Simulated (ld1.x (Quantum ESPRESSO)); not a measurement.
# A TM potential for As, from input to tests

Do these settings give a usable potential? It is generated, then checked for transferability, scattering, ghosts and hardness.

Program: ld1.x (Quantum ESPRESSO) 7.5. Reference atom: PBE, scalar-relativistic, spherical and spin-unpolarised. All values are calculated.

## Step 1: Settings

Typed settings, in words:

| Item | Value |
| --- | --- |
| element | arsenic (As, Z = 33) |
| type | norm-conserving Troullier–Martins (Kleinman–Bylander form) |
| frozen core | [Ne] |
| valence charge | 23 |
| reference configuration | 3s2 3p6 3d10 4s2 4p3 |
| partial waves | 3s (bound): rc 0.65 bohr; 3p (bound): rc 0.80 bohr; 3d (bound): rc 0.95 bohr |
| occupied shells without a wave | 4p, 4s |
| local potential | all-electron potential smoothed inside 0.75 bohr (lloc = -2) |
| core correction | Bessel-smoothed model core inside 0.40 bohr |

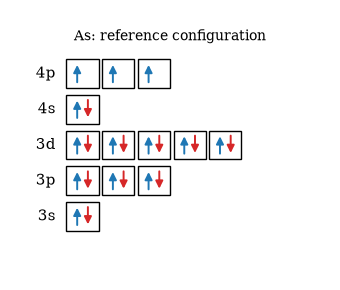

The outer shells as boxes. The arrows follow Hund's rule for the drawing; the calculation itself is spin-unpolarised.

## Step 2: The generation run

As.in reads:

```
 &input
   title='As', zed=33., rel=1, dft='PBE', iswitch=3,
   config='[Ar] 3d10 4s2 4p3',
   nld=3, rlderiv=1.05, eminld=-16.0, emaxld=5.0, deld=0.04
 /
 &inputp
   pseudotype=2, tm=.true., lloc=-2, rcloc=0.75,
   nlcc=.true., new_core_ps=.true., rcore=0.40,
   file_pseudopw='As.UPF', file_wfcaegen='ae.wfc', file_wfcncgen='nc.wfc', file_beta='beta', file_chi='chi'
 /
3
3S  1  0   2.00   0.00  0.65  0.65  0.0
3P  2  1   6.00   0.00  0.80  0.80  0.0
3D  3  2  10.00   0.00  0.95  0.95  0.0
 &test
   configts(1)='3s2 3p6 3d10 4s2 4p3'
 /
```

Run with:

```console
$ ld1.x < As.in > As.out
```

What the program wrote to As.out (without the banner and most projector matrices):

```text
     Program LD1 v.7.5
     --------------------------- All-electron run ----------------------------

     As
     scalar relativistic calculation

     atomic number is 33.00
     dft =PBE   lsd =0 sic =0 latt =0  beta=0.20 tr2=1.0E-14
     Exchange-correlation= PBE
                           (   1   4   3   4   0   0   0)
     mesh =1209 r(mesh) =  99.83237 a.u. xmin = -7.00 dx = 0.01250
     1 Ry =  13.60569312 eV, c = 137.03599908

     n l     nl                  e(Ry)          e(Ha)          e(eV)
     1 0     1S 1( 2.00)      -861.3695      -430.6848    -11719.5295
     2 0     2S 1( 2.00)      -109.2749       -54.6374     -1486.7602
     2 1     2P 1( 6.00)       -95.8167       -47.9084     -1303.6530
     3 0     3S 1( 2.00)       -13.9872        -6.9936      -190.3057
     3 1     3P 1( 6.00)        -9.8251        -4.9126      -133.6776
     3 2     3D 1(10.00)        -2.9874        -1.4937       -40.6457
     4 0     4S 1( 2.00)        -1.0653        -0.5326       -14.4939
     4 1     4P 1( 3.00)        -0.3818        -0.1909        -5.1949

     final scf error:  5.2E-15 reached in  40 iterations

     Etot =   -4521.616832 Ry,   -2260.808416 Ha,  -61519.731037 eV

     Ekin =    4608.673546 Ry,    2304.336773 Ha,   62704.197967 eV
     Encl =  -10898.739009 Ry,   -5449.369505 Ha, -148284.898385 eV
     Eh   =    1935.664236 Ry,     967.832118 Ha,   26336.053587 eV
     Exc  =    -167.215605 Ry,     -83.607802 Ha,   -2275.084206 eV

     normalization and overlap integrals

     s(1S/1S) =  1.000000  <r> =   0.0455  <r2> =    0.0028  r(max) =   0.0296
     s(2S/2S) =  1.000000  <r> =   0.2028  <r2> =    0.0485  r(max) =   0.1701
     s(2P/2P) =  1.000000  <r> =   0.1772  <r2> =    0.0385  r(max) =   0.1358
     s(3S/3S) =  1.000000  <r> =   0.5983  <r2> =    0.4125  r(max) =   0.5239
     s(3P/3P) =  1.000000  <r> =   0.6172  <r2> =    0.4477  r(max) =   0.5239
     s(3D/3D) =  1.000000  <r> =   0.6783  <r2> =    0.5823  r(max) =   0.4740
     s(4S/4S) =  1.000000  <r> =   1.9394  <r2> =    4.3371  r(max) =   1.6136
     s(4P/4P) =  1.000000  <r> =   2.5548  <r2> =    7.7624  r(max) =   1.9957

     ------------------------ End of All-electron run ------------------------

     --------------------- Generating NC pseudopotential ---------------------

      Generating local potential from pseudized AE potential:
      Matching radius rcloc =   0.7500
      Enforcing V''(0)=0 (lloc=-2)

      Local pseudo, rcloc= 0.743 Estimated cut-off energy=    56.43 Ry

      Computing core charge for nlcc:

       r > 0.40 : true rho core
      Core charge pseudized with two Bessel functions
      Integrated core pseudo-charge :   8.37

      Wfc   3S  rcut= 0.656  Using Troullier-Martins method

      Wfc   3P  rcut= 0.801  Using Troullier-Martins method

      Wfc   3D  rcut= 0.955  Using Troullier-Martins method

     ------------------- End of pseudopotential generation -------------------

     [... the all-electron block is printed once more ...]


     Computing logarithmic derivative in   1.04840
     Computing logarithmic derivative in   1.04840
     Computing the partial wave expansion
     R is outside the sphere for l=    0 j= 0.00
     R is outside the sphere for l=    1 j= 0.00
     R is outside the sphere for l=    2 j= 0.00

     ---------------------- Testing the pseudopotential ----------------------

     As
     scalar relativistic calculation

     atomic number is 33.00   valence charge is 23.00
     dft =PBE   lsd =0 sic =0 latt =0  beta=0.20 tr2=1.0E-14
     mesh =1209 r(mesh) =  99.83237 xmin = -7.00 dx = 0.01250

     n l     nl             e AE (Ry)        e PS (Ry)    De AE-PS (Ry)
     1 0     3S   1( 2.00)      -13.98721      -13.98770        0.00049
     2 1     3P   1( 6.00)       -9.82512       -9.82528        0.00016
     3 2     3D   1(10.00)       -2.98741       -2.98745        0.00004
     2 0     4S   1( 2.00)       -1.06528       -1.04987       -0.01541  !
     3 1     4P   1( 3.00)       -0.38182       -0.38265        0.00083

     eps = 3.3E-15  iter = 21

     Etot =   -4521.616832 Ry,   -2260.808416 Ha,  -61519.731037 eV
     Etotps =  -675.776804 Ry,    -337.888402 Ha,   -9194.411822 eV

     Ekin =     393.873547 Ry,     196.936774 Ha,    5358.922612 eV
     Encl =   -1419.185570 Ry,    -709.592785 Ha,  -19309.003352 eV
     Ehrt =     552.151822 Ry,     276.075911 Ha,    7512.408242 eV
     Ecxc =     -76.343445 Ry,     -38.171722 Ha,   -1038.705478 eV
     (Ecc =     -18.226401 Ry,      -9.113200 Ha,    -247.982813 eV)
     Epseu=    -126.273159 Ry,     -63.136579 Ha,   -1718.033845 eV

     ---------------------- End of pseudopotential test ----------------------
```

It took 1.4 s on 1 thread of Neoverse-V2, shared host. (Generation and the later configuration tests together.)

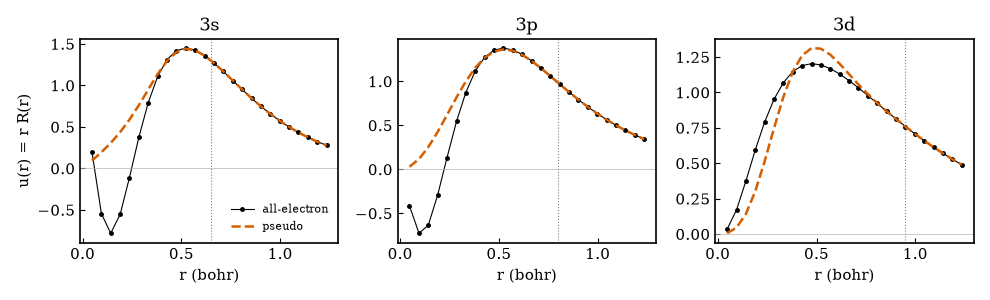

Bound waves of the atom and their pseudo partners (3s, 3p, 3d), with the matching radii dotted. The curves join 26 sampled radii, too few to resolve the innermost nodes.

## Step 3: Configuration tests

As.test.in reads:

```
 &input
   title='As', zed=33., rel=1, dft='PBE', iswitch=2,
   config='[Ar] 3d10 4s2 4p3'
 /
 &test
   file_pseudo='As.UPF', nconf=8,
   configts(1)='3s2 3p6 3d10 4s2 4p3',
   configts(2)='3s2 3p6 3d10 4s2 4p2',
   configts(3)='3s2 3p6 3d10 4s2 4p1',
   configts(4)='3s2 3p6 3d10 4s2 4p0',
   configts(5)='3s2 3p6 3d9 4s2 4p4',
   configts(6)='3s2 3p6 3d10 4s1 4p3',
   configts(7)='3s2 3p5 3d10 4s2 4p3',
   configts(8)='3s2 3p6 3d10 4s0 4p5'
 /
```

Run with:

```console
$ ld1.x < As.test.in > As.test.out
```

As.test.out, the pseudopotential blocks:

```text
     ---------------------- Testing the pseudopotential ----------------------

     As
     scalar relativistic calculation

     atomic number is 33.00   valence charge is 23.00
     dft =PBE   lsd =0 sic =0 latt =0  beta=0.20 tr2=1.0E-14
     mesh =1209 r(mesh) =  99.83237 xmin = -7.00 dx = 0.01250

     n l     nl             e AE (Ry)        e PS (Ry)    De AE-PS (Ry)
     1 0     3S   1( 2.00)      -13.98721      -13.98770        0.00049
     2 1     3P   1( 6.00)       -9.82512       -9.82528        0.00016
     3 2     3D   1(10.00)       -2.98741       -2.98745        0.00004
     2 0     4S   1( 2.00)       -1.06528       -1.04987       -0.01541  !
     3 1     4P   1( 3.00)       -0.38182       -0.38265        0.00083

     eps = 3.5E-15  iter = 21

     Etot =   -4521.616832 Ry,   -2260.808416 Ha,  -61519.731037 eV
     Etotps =  -675.776804 Ry,    -337.888402 Ha,   -9194.411820 eV

     Ekin =     393.873547 Ry,     196.936774 Ha,    5358.922613 eV
     Encl =   -1419.185570 Ry,    -709.592785 Ha,  -19309.003351 eV
     Ehrt =     552.151822 Ry,     276.075911 Ha,    7512.408241 eV
     Ecxc =     -76.343445 Ry,     -38.171722 Ha,   -1038.705478 eV
     (Ecc =     -18.226401 Ry,      -9.113200 Ha,    -247.982813 eV)
     Epseu=    -126.273159 Ry,     -63.136579 Ha,   -1718.033845 eV

     ---------------------- End of pseudopotential test ----------------------

     ---------------------- Testing the pseudopotential ----------------------

     As
     [...]
     n l     nl             e AE (Ry)        e PS (Ry)    De AE-PS (Ry)
     1 0     3S   1( 2.00)      -14.70548      -14.71684        0.01136  !
     2 1     3P   1( 6.00)      -10.54334      -10.55425        0.01091  !
     3 2     3D   1(10.00)       -3.70427       -3.71496        0.01069  !
     2 0     4S   1( 2.00)       -1.71657       -1.71568       -0.00089
     3 1     4P   1( 2.00)       -0.98044       -1.00070        0.02026  !

     eps = 5.8E-15  iter = 14

     Etot =   -4520.944389 Ry,   -2260.472195 Ha,  -61510.581986 eV
     Etotps =  -675.094226 Ry,    -337.547113 Ha,   -9185.124864 eV
     dEtot_ae =       0.672443 Ry
     dEtot_ps =       0.682579 Ry,   Delta E=      -0.010136 Ry

     [...]
     ---------------------- End of pseudopotential test ----------------------

     ---------------------- Testing the pseudopotential ----------------------

     As
     [...]
     n l     nl             e AE (Ry)        e PS (Ry)    De AE-PS (Ry)
     1 0     3S   1( 2.00)      -15.55695      -15.57815        0.02119  !
     2 1     3P   1( 6.00)      -11.39456      -11.41513        0.02057  !
     3 2     3D   1(10.00)       -4.55237       -4.57288        0.02050  !
     2 0     4S   1( 2.00)       -2.45831       -2.47732        0.01902  !
     3 1     4P   1( 1.00)       -1.66610       -1.71263        0.04652  !

     eps = 1.2E-15  iter = 12

     Etot =   -4519.627442 Ry,   -2259.813721 Ha,  -61492.664003 eV
     Etotps =  -673.744331 Ry,    -336.872165 Ha,   -9166.758605 eV
     dEtot_ae =       1.989390 Ry
     dEtot_ps =       2.032474 Ry,   Delta E=      -0.043084 Ry

     [...]
     ---------------------- End of pseudopotential test ----------------------

     ---------------------- Testing the pseudopotential ----------------------

     As
     [...]
     n l     nl             e AE (Ry)        e PS (Ry)    De AE-PS (Ry)
     1 0     3S   1( 2.00)      -16.51665      -16.54634        0.02968  !
     2 1     3P   1( 6.00)      -12.35369      -12.38257        0.02888  !
     3 2     3D   1(10.00)       -5.50623       -5.53567        0.02944  !
     2 0     4S   1( 2.00)       -3.26556       -3.31199        0.04643  !
     3 1     4P   1( 0.00)       -2.41608       -2.49776        0.08168  !

     eps = 2.3E-15  iter = 10

     Etot =   -4517.591313 Ry,   -2258.795657 Ha,  -61464.961066 eV
     Etotps =  -671.644617 Ry,    -335.822309 Ha,   -9138.190552 eV
     dEtot_ae =       4.025519 Ry
     dEtot_ps =       4.132187 Ry,   Delta E=      -0.106668 Ry

     [...]
     ---------------------- End of pseudopotential test ----------------------

     ---------------------- Testing the pseudopotential ----------------------

     As
     [...]
     n l     nl             e AE (Ry)        e PS (Ry)    De AE-PS (Ry)
     1 0     3S   1( 2.00)      -14.82453      -14.83684        0.01231  !
     2 1     3P   1( 6.00)      -10.64470      -10.65748        0.01278  !
     3 2     3D   1( 9.00)       -3.77219       -3.77173       -0.00046
     2 0     4S   1( 2.00)       -1.23125       -1.20534       -0.02592  !
     3 1     4P   1( 4.00)       -0.47511       -0.47075       -0.00436

     eps = 8.3E-15  iter = 19

     Etot =   -4518.669653 Ry,   -2259.334826 Ha,  -61479.632622 eV
     Etotps =  -672.826841 Ry,    -336.413421 Ha,   -9154.275526 eV
     dEtot_ae =       2.947179 Ry
     dEtot_ps =       2.949963 Ry,   Delta E=      -0.002784 Ry

     [...]
     ---------------------- End of pseudopotential test ----------------------

     ---------------------- Testing the pseudopotential ----------------------

     As
     [...]
     n l     nl             e AE (Ry)        e PS (Ry)    De AE-PS (Ry)
     1 0     3S   1( 2.00)      -14.83143      -14.83208        0.00066
     2 1     3P   1( 6.00)      -10.66872      -10.66906        0.00034
     3 2     3D   1(10.00)       -3.82638       -3.82729        0.00092
     2 0     4S   1( 1.00)       -1.78309       -1.77732       -0.00578  !
     3 1     4P   1( 3.00)       -1.03360       -1.04840        0.01480  !

     eps = 9.6E-15  iter = 14

     Etot =   -4520.201533 Ry,   -2260.100767 Ha,  -61500.474919 eV
     Etotps =  -674.372184 Ry,    -337.186092 Ha,   -9175.300990 eV
     dEtot_ae =       1.415299 Ry
     dEtot_ps =       1.404620 Ry,   Delta E=       0.010678 Ry

     [...]
     ---------------------- End of pseudopotential test ----------------------

     ---------------------- Testing the pseudopotential ----------------------

     As
     [...]
     n l     nl             e AE (Ry)        e PS (Ry)    De AE-PS (Ry)
     1 0     3S   1( 2.00)      -15.62858      -15.65278        0.02420  !
     2 1     3P   1( 5.00)      -11.45007      -11.47207        0.02200  !
     3 2     3D   1(10.00)       -4.56074       -4.58188        0.02114  !
     2 0     4S   1( 2.00)       -1.92696       -1.91009       -0.01687  !
     3 1     4P   1( 3.00)       -1.12048       -1.12999        0.00952  !

     eps = 8.3E-15  iter = 17

     Etot =   -4511.003008 Ry,   -2255.501504 Ha,  -61375.322601 eV
     Etotps =  -665.147168 Ry,    -332.573584 Ha,   -9049.788247 eV
     dEtot_ae =      10.613824 Ry
     dEtot_ps =      10.629637 Ry,   Delta E=      -0.015812 Ry

     [...]
     ---------------------- End of pseudopotential test ----------------------

     ---------------------- Testing the pseudopotential ----------------------

     As
     [...]
     n l     nl             e AE (Ry)        e PS (Ry)    De AE-PS (Ry)
     1 0     3S   1( 2.00)      -14.23089      -14.21158       -0.01932  !
     2 1     3P   1( 6.00)      -10.06773      -10.04833       -0.01940  !
     3 2     3D   1(10.00)       -3.22368       -3.20570       -0.01798  !
     2 0     4S   1( 0.00)       -1.18898       -1.16640       -0.02258  !
     3 1     4P   1( 5.00)       -0.47285       -0.46619       -0.00666  !

     eps = 2.5E-15  iter = 18

     Etot =   -4520.216237 Ry,   -2260.108119 Ha,  -61500.674977 eV
     Etotps =  -674.408259 Ry,    -337.204129 Ha,   -9175.791807 eV
     dEtot_ae =       1.400595 Ry
     dEtot_ps =       1.368546 Ry,   Delta E=       0.032049 Ry

     [...]
     ---------------------- End of pseudopotential test ----------------------
```

Energies count from the reference configuration 3s2 3p6 3d10 4s2 4p3; the error is all-electron less pseudo.

```csv
valence configuration,charge,ΔE all-electron (eV),error AE − PS (meV)
3s2 3p6 3d10 4s2 4p2,+1,9.149,-138
3s2 3p6 3d10 4s2 4p1,+2,27.067,-586
3s2 3p6 3d10 4s2 4p0,+3,54.770,-1451
3s2 3p6 3d9 4s2 4p4,0,40.098,-38
3s2 3p6 3d10 4s1 4p3,+1,19.256,+145
3s2 3p5 3d10 4s2 4p3,+1,144.408,-215
3s2 3p6 3d10 4s0 4p5,0,19.056,+436
```

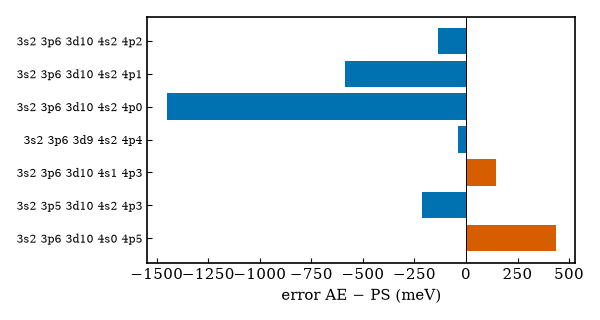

Error of the potential in each test configuration.

## Step 4: Logarithmic derivatives

Taken from the files of the generation run. The phase is arctan(r·u′/u) with u = r·R, unwrapped, with energies in Ry. A pole is an energy at which the radial function vanishes at the test radius. The pseudo phase is shifted by a multiple of π to meet the all-electron one at the reference energy. Levels narrower than the energy grid can be missing from the poles. The last column is the largest difference on the grid between −1 and +1 Ry.

```tsv
channel	radius (bohr)	reference (Ry)	poles AE	poles PS	window around the reference with phases within 0.05 rad (Ry)	largest difference near zero (rad)
s	1.05	-13.99	-12.24	-12.24	below 4.2	0.015
p	1.05	-9.83	-7.79	-7.79	the whole range	0.001
d	1.05	-2.99	-0.69	-0.65	the whole range	0.007
```

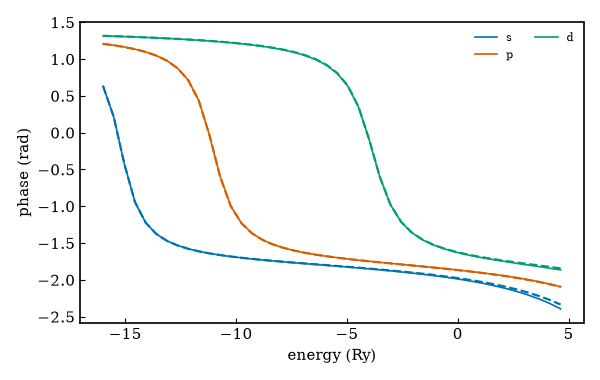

Phases by channel: all-electron solid, pseudo dashed.

## Step 5: Cutoff and ghost test in a Bessel basis

This step uses the generator's waves and projectors in a separate script. Basis: spherical Bessel functions vanishing at 20 bohr, q² up to the cutoff; potential fixed at the reference.

All-electron valence levels (Ry): 3s -13.9872, 4s -1.0653, 3p -9.8251, 4p -0.3818, 3d -2.9874. The lowest levels of each channel (Ry) by cutoff; the last column sums, over occupied levels, occupation times the distance from the level at 400 Ry. A positive value at high cutoff is not a bound level.

```
cutoff (Ry)      s #1     s #2     p #1     p #2     d #1    f #1  Σ f·Δε (mRy)
          8   -9.5488  -0.5079  -2.0508  -0.0201   0.0585  0.1127       88146.3
         15  -11.6408  -0.7410  -4.0918  -0.0846   0.0563  0.1127       71034.4
         25  -12.2098  -0.8349  -6.2407  -0.1713   0.0493  0.1127       56485.0
         40  -12.3402  -0.8470  -8.1763  -0.2692  -0.0255  0.1127       43545.1
         55  -12.7848  -0.8942  -9.1782  -0.3319  -0.2208  0.1127       34409.0
         90  -13.6249  -0.9977  -9.7782  -0.3779  -1.0702  0.1127       20289.7
        120  -13.8771  -1.0332  -9.8219  -0.3824  -1.9475  0.1127       10664.7
        180  -13.9370  -1.0428  -9.8235  -0.3825  -2.8704  0.1127        1287.0
        260  -13.9635  -1.0463  -9.8251  -0.3826  -2.9857  0.1127          64.6
        400  -13.9856  -1.0496  -9.8252  -0.3826  -2.9870  0.1127           0.0
```

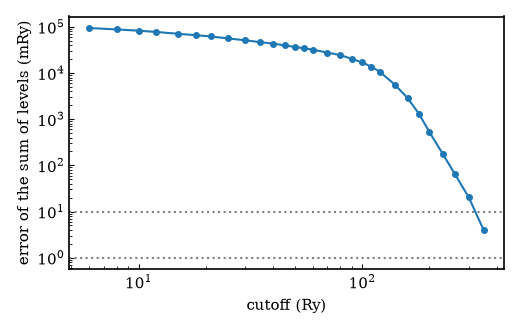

Occupation-weighted error of the valence levels against the cutoff; the dotted lines mark 10 and 1 mRy.

The sum stays within 10 mRy only somewhere over 300 Ry and within 1 mRy only somewhere over 300 Ry. The sum leaves out empty levels, which can need more. Ghost test: no level below the all-electron spectrum of its channel (s, p, d, f tested).

## Step 6: Outcome

| quantity | value |
| --- | --- |
| cutoffs for 10 and 1 mRy, occupied levels | over 300 Ry and over 300 Ry |
| bound ghosts | none found |
| largest miss of a reference level | 210 meV (4s) |
| largest test error (AE − PS) | -1451 meV, for 3s2 3p6 3d10 4s2 4p0 |
| largest phase difference near zero energy, channels read | 0.015 rad |

In words: Already in the reference configuration the 4s level is off by 210 meV; it has no partial wave or projector of its own. By total energies transferability is poor: the largest error is 1451 meV on 54.8 eV, for 3s2 3p6 3d10 4s2 4p0. That test lies far up in energy; among those under 40 eV, nearer to bonding, the largest error is 586 meV. The potential is very hard: the looser tolerance needs over 300 Ry. It is free of bound ghosts as far as tested. Near zero energy the phases of the channels with partial waves agree within 0.015 rad. These are tests on the free atom; a crystal test is still owed.
